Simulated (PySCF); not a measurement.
# NMR shielding calculation of C3H3NSi

C3H3NSi, SMILES C#C[SiH2]C#N, computed with GIAO PBE0/pcSseg-1 NMR shielding, non-relativistic, gas phase (PySCF 2.14.0).

The geometry comes from this level: GFN2-xTB, MD frame at 250 fs, 400 K. It belongs to a series of runs on one base structure; here: MD frame at 250 fs, 400 K. Figures and captions count atoms from 1; the log counts them from 0 in places.

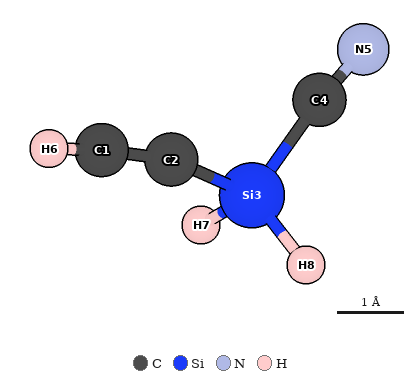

Fig. 1: The structure as given in the input (ball-and-stick view, seen at a tilt; atoms are numbered from 1 in the order of the input).

**Input file**
```
{"job": {"kind": "nmr", "xc": "PBE0", "basis": "pcSseg-1", "pop": false}, "charge": 0, "multiplicity": 1}
C      2.131300     0.274500    -0.613100
C      0.982200    -0.077100    -0.589200
Si    -0.511600    -0.999500    -0.100600
C     -1.833700     0.244900     0.095400
N     -2.764300     0.816100     0.433700
H      3.107700     0.517500    -0.865600
H     -0.172300    -1.673000     1.191600
H     -0.864300    -1.944100    -1.177900
```

The first line tells a small driver script what to run in PySCF; the rest is the geometry in Å.

Run on 1 CPU thread, shared host.

Launch command:
```bash
OMP_NUM_THREADS=1 python <driver script> task.json out
```

**Log**
```
coarse grid: 7808 points
cycle   1  E = -459.8372218318  dE =  5.152e-01  |g| = 4.488e-01  |ddm| = 2.724e+00
cycle   2  E = -459.7513349596  dE =  8.589e-02  |g| = 7.634e-01  |ddm| = 9.902e-01
cycle   3  E = -459.8815900120  dE = -1.303e-01  |g| = 1.950e-01  |ddm| = 5.685e-01
cycle   4  E = -459.8896826273  dE = -8.093e-03  |g| = 4.003e-02  |ddm| = 1.473e-01
cycle   5  E = -459.8898305425  dE = -1.479e-04  |g| = 3.072e-02  |ddm| = 4.229e-02
cycle   6  E = -459.8900695072  dE = -2.390e-04  |g| = 2.885e-03  |ddm| = 2.209e-02
cycle   7  E = -459.8900718138  dE = -2.307e-06  |g| = 6.222e-04  |ddm| = 3.083e-03
final grid: 72664 points
cycle   8  E = -459.9202074871  dE = -1.402e-05  |g| = 3.579e-03  |ddm| = 1.703e-02
cycle   9  E = -459.9202066617  dE =  8.254e-07  |g| = 4.125e-03  |ddm| = 7.548e-03
cycle  10  E = -459.9202102791  dE = -3.617e-06  |g| = 1.722e-03  |ddm| = 3.912e-03
cycle  11  E = -459.9202109344  dE = -6.553e-07  |g| = 1.857e-04  |ddm| = 1.031e-03
cycle  12  E = -459.9202109402  dE = -5.866e-09  |g| = 8.202e-05  |ddm| = 1.821e-04
cycle  13  E = -459.9202109415  dE = -1.277e-09  |g| = 4.003e-05  |ddm| = 7.349e-05
cycle  14  E = -459.9202109419  dE = -4.002e-10  |g| = 4.525e-06  |ddm| = 3.279e-05
```

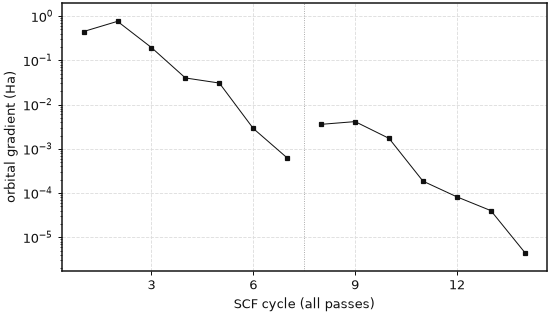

Fig. 2: Convergence of the self-consistent field: orbital gradient against the SCF cycle. The dotted line marks the change from a coarse to the final integration grid. The first 7 cycles use a coarse grid, the final grid takes over at cycle 8, and the field converges after 14 cycles in all.

```
converged SCF energy = -459.9202109419

GIAO shielding tensors (ppm)
atom      isotropic    diamagn.    paramagn.     s11        s22        s33       span
  0 C       75.237     259.198    -183.961    -15.289     -7.405    248.404    263.694
  1 C      102.450     264.595    -162.146      4.786     13.509    289.054    284.269
  2 Si     447.468     878.928    -431.460    428.235    450.088    464.080     35.845
  3 C       65.693     260.587    -194.894    -48.109    -44.113    289.301    337.410
  4 N     -108.466     336.476    -444.943   -319.447   -302.851    296.899    616.346
  5 H       30.008      32.302      -2.294     24.938     25.215     39.872     14.934
  6 H       26.153      27.027      -0.874     22.997     24.815     30.648      7.651
  7 H       26.845      26.440       0.405     23.669     25.316     31.550      7.881
```

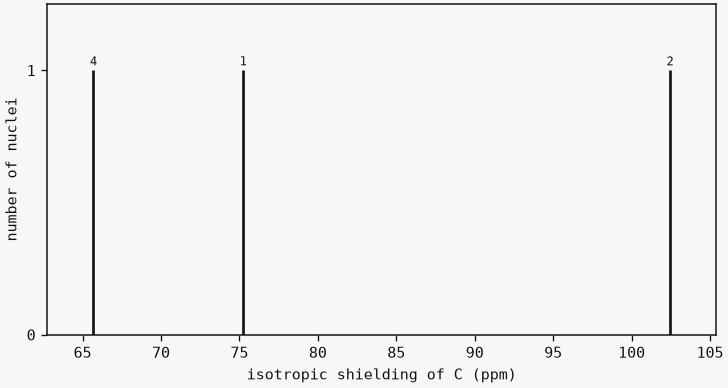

Fig. 3: Isotropic shieldings of the carbon nuclei in this fixed geometry, labelled by atom number; shielding grows to the right, so chemical shift grows to the left. The least shielded is C4 (65.7 ppm), the most shielded C2 (102.4 ppm).

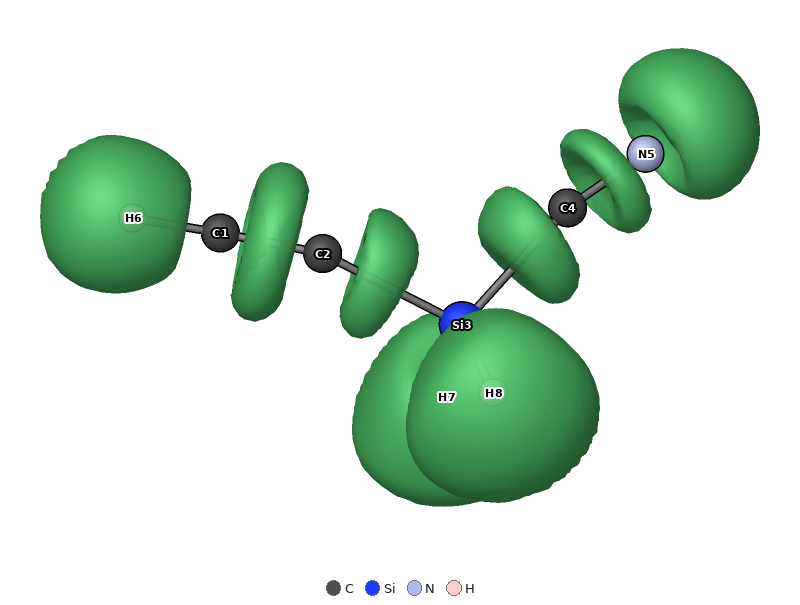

Fig. 4: Isosurface of the ELF at 0.8 (green), seen face on. Core shells and regions of very low density are left out. Values along the shortest contacts: C–N (1.14 Å): the ELF peaks at about 0.85 between the atoms (a multiple bond by its length, whose ELF region spreads away from the axis). C–C (1.20 Å): the ELF peaks at about 0.90 between the atoms (a double or triple bond).

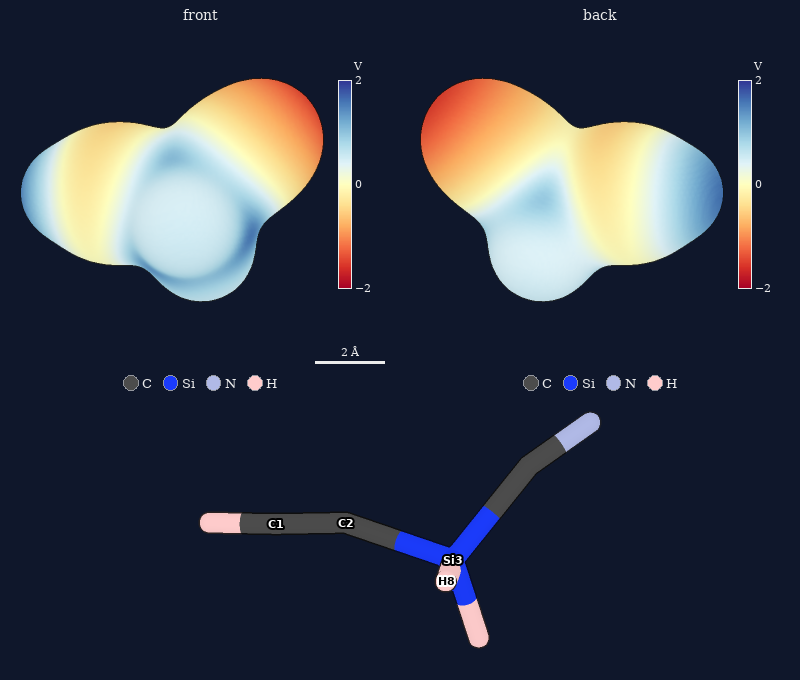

Fig. 5: The electrostatic potential painted on the density surface at 0.001 e/bohr³, seen at a tilt and from behind; the colour scale runs from red (negative) to blue (positive). The bare structure is drawn below in the same view. Its dipole moment is 3.74 D.

**Summary**

```json
{"quantity": "outcome", "value": "converged"}
{"quantity": "total energy", "value": "−459.920211 hartree"}
{"quantity": "HOMO", "value": "−8.82 eV"}
{"quantity": "LUMO", "value": "−1.01 eV"}
{"quantity": "dipole moment", "value": "3.74 D"}
{"quantity": "isotropic shielding, C", "value": "65.7 to 102.4 ppm"}
{"quantity": "isotropic shielding, Si", "value": "447.5 ppm"}
{"quantity": "isotropic shielding, N", "value": "−108.5 ppm"}
{"quantity": "isotropic shielding, H", "value": "26.2 to 30.0 ppm"}
{"quantity": "wall time", "value": "22 s"}
{"quantity": "peak memory", "value": "0.45 GiB"}
```

Hardware: one thread of Intel Xeon at 2.5 GHz. The machine was shared with other jobs.
